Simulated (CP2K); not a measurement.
**GFN2-xTB run of AlSiNH6O (SMILES O[SiH2][NH][AlH2])**

Aim: the energy change on altering one bond length of AlSiNH6O at GFN2-xTB, from 2 runs. 

The calculation is run with CP2K 2026.2.

2 further runs of the same task are left out: 1 that didn't finish, 1 set aside as unsound or not needed.

## 1. The system as given

The species is AlSiNH6O (10 atoms), meant as a singlet with charge 0. SMILES: `O[SiH2][NH][AlH2]`. Geometry: relaxed at PBE0-D4/def2-TZVP. This is one conformer, not always the lowest.

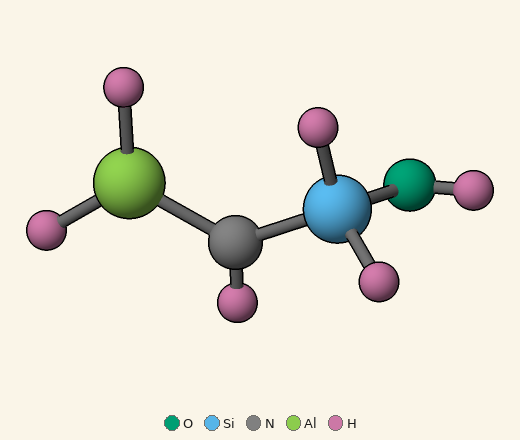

Viewed from a chosen angle; oxygen teal, silicon blue, nitrogen grey, aluminium green, hydrogen pink.

## 2. A single-point energy at GFN2-xTB

Contents of calc.inp:

```
&global
  project_name calc
  run_type ENERGY
  print_level MEDIUM
&end

&force_eval
  method QS
  &dft
    &qs
      method XTB
      eps_default 1.0E-10
      &xtb
        gfn_type TBLITE
        &tblite
          method GFN2
        &end
        check_atomic_charges F
      &end
    &end
    &poisson
      periodic NONE
      poisson_solver ANALYTIC
    &end
    &scf
      scf_guess ATOMIC
      eps_scf 1.0E-07
      max_scf 150
      added_mos 8
      &diagonalization
        algorithm STANDARD
      &end
      &mixing
        method DIRECT_P_MIXING
        alpha 0.4
      &end
      &smear ON
        method FERMI_DIRAC
        electronic_temperature [K] 300
      &end
    &end
    &print
      &moments
        periodic F
        reference COM
        max_moment 1
      &end
      &mo ON
        energies T
        occupation_numbers T
        ndigits 6
        &each
          qs_scf 0
        &end
        add_last NUMERIC
      &end
      &hirshfeld OFF
      &end
    &end
  &end
  &subsys
    &cell
      abc 12.8 10.7 12.7
      periodic NONE
    &end
    &coord
      UNIT bohr
      O     -3.4343883    -1.3110920    -1.9964957
      Si    -1.0896161     0.7065686    -1.6092908
      N      1.3101471    -0.7224423     0.0181414
      Al     2.3305992    -0.1791460     3.1866452
      H     -4.5349648    -1.0353809    -3.4073652
      H     -1.8901041     2.9173592    -0.0746442
      H     -0.2698529     1.5709293    -4.1634446
      H      2.1909485    -2.1312331    -0.9316350
      H      0.9607368     1.9475517     4.7719364
      H      4.5833417    -1.8598685     4.2116326
    &end
    &topology
      &center_coordinates
      &end
    &end
  &end
&end
```

Started as:

```
$ OMP_NUM_THREADS=1 cp2k.psmp -i calc.inp > calc.out 2>&1
```

What it wrote:

```text
CP2K| version string:                                       CP2K version 2026.2
[...]
 GLOBAL| Method name                                                        CP2K
[...]
 GLOBAL| Run type                                                         ENERGY
[...]
                             - Atoms:                                         10
[...]
                             - Spherical basis functions:                     32
[...]
 Number of electrons:                                                         24
[...]
  *** SCF run converged in    19 steps ***
[...]
  Fermi energy:                                                -0.25162639927102
[...]
 TB_DIPOLE| Moment [Debye]         -0.63164291       0.44027638      -1.91615146
 TB_DIPOLE| Derivative [a.u.]       0.00000000       0.00000000       0.00000000
[...]
 ENERGY| Total FORCE_EVAL ( QS ) energy [hartree]            -12.938047224004640
[...]
```

Run time: 0.21 s. Hardware: 1 thread of Arm Neoverse V2, shared host.

## 3. The distorted shape at the same level

Contents of gas.inp:

```
&GLOBAL
   PROJECT_NAME gas
   RUN_TYPE ENERGY
   PRINT_LEVEL MEDIUM
&END GLOBAL

&FORCE_EVAL
   METHOD QS
   &DFT
      CHARGE 0
      MULTIPLICITY 1
      &QS
         METHOD XTB
         EPS_DEFAULT 1.0E-10
         &XTB
            GFN_TYPE TBLITE
            &TBLITE
               METHOD GFN2
            &END TBLITE
            CHECK_ATOMIC_CHARGES F
         &END XTB
      &END QS
      &POISSON
         PERIODIC NONE
         POISSON_SOLVER ANALYTIC
      &END POISSON
      &SCF
         SCF_GUESS ATOMIC
         EPS_SCF 1.0E-07
         MAX_SCF 150
         ADDED_MOS 8
         &DIAGONALIZATION
            ALGORITHM STANDARD
         &END DIAGONALIZATION
         &MIXING
            METHOD DIRECT_P_MIXING
            ALPHA 0.4
         &END MIXING
         &SMEAR ON
            METHOD FERMI_DIRAC
            ELECTRONIC_TEMPERATURE [K] 300
         &END SMEAR
      &END SCF
      &PRINT
         &MOMENTS
            PERIODIC F
            REFERENCE COM
            MAX_MOMENT 1
         &END MOMENTS
         &MO ON
            ENERGIES T
            OCCUPATION_NUMBERS T
            NDIGITS 6
            &EACH
               QS_SCF 0
            &END EACH
            ADD_LAST NUMERIC
         &END MO
         &HIRSHFELD OFF
         &END HIRSHFELD
      &END PRINT
   &END DFT
   &SUBSYS
      &CELL
         ABC [angstrom] 12.8 10.9 12.7
         PERIODIC NONE
      &END CELL
      &COORD
         UNIT bohr
         O     -3.6986702    -0.8883867    -1.7115174
         Si    -1.3538981     1.1292739    -1.3243125
         N      1.0458651    -0.2997370     0.3031196
         Al     2.0663173     0.2435592     3.4716234
         H     -4.7992467    -0.6126757    -3.1223869
         H     -2.1543860     3.3400645     0.2103341
         H     -0.5341349     1.9936346    -3.8784663
         H      2.1909485    -2.1312331    -0.9316350
         H      0.6964548     2.3702570     5.0569147
         H      4.3190598    -1.4371632     4.4966109
      &END COORD
      &TOPOLOGY
         &CENTER_COORDINATES
         &END CENTER_COORDINATES
      &END TOPOLOGY
   &END SUBSYS
&END FORCE_EVAL
```

Started as:

```
$ OMP_NUM_THREADS=1 cp2k.psmp -i gas.inp > gas.out 2>&1
```

What it wrote:

```text
CP2K| version string:                                       CP2K version 2026.2
[...]
 GLOBAL| Method name                                                        CP2K
[...]
 GLOBAL| Run type                                                         ENERGY
[...]
                             - Atoms:                                         10
[...]
                             - Spherical basis functions:                     32
[...]
 Number of electrons:                                                         24
[...]
  *** SCF run converged in    19 steps ***
[...]
  Fermi energy:                                                -0.25026079902060
[...]
 TB_DIPOLE| Moment [Debye]         -0.56708851       0.43359854      -1.86755026
 TB_DIPOLE| Derivative [a.u.]       0.00000000       0.00000000       0.00000000
[...]
 ENERGY| Total FORCE_EVAL ( QS ) energy [hartree]            -12.904868040064910
[...]
```

Wall time 0.2 s (1 thread of Arm Neoverse V2, shared host).

## 4. Summary of results

Level: GFN2-xTB.

| quantity | value |
| --- | --- |
| first shape: total energy | -12.93805 Eh |
| first shape: dipole moment (from atomic charges alone) | 2.07 D |
| first shape: HOMO energy | -10.52 eV |
| first shape: LUMO energy | -5.95 eV |
| first shape: HOMO–LUMO gap | 4.57 eV |
| first shape: dispersion energy | -14.75 kJ/mol |
| distorted shape: total energy | -12.90487 Eh |
| distorted shape: dipole moment (from atomic charges alone) | 2.00 D |
| distorted shape: HOMO energy | -10.43 eV |
| distorted shape: LUMO energy | -5.91 eV |
| distorted shape: HOMO–LUMO gap | 4.51 eV |
| distorted shape: dispersion energy | -14.81 kJ/mol |
| energy change with the N3–H8 bond stretched from 1.013 to 1.317 Å | 0.903 eV |

**Reading.** With the N3–H8 bond stretched from 1.013 to 1.317 Å the energy rises by 0.90 eV (20.8 kcal/mol). The first shape isn't relaxed at this level, so the change isn't measured from a minimum. The dipole (first shape) comes from point charges on the atoms alone, without atomic dipoles, so it is partial. The dipole (distorted shape) comes from point charges on the atoms alone, without atomic dipoles, so it is partial.
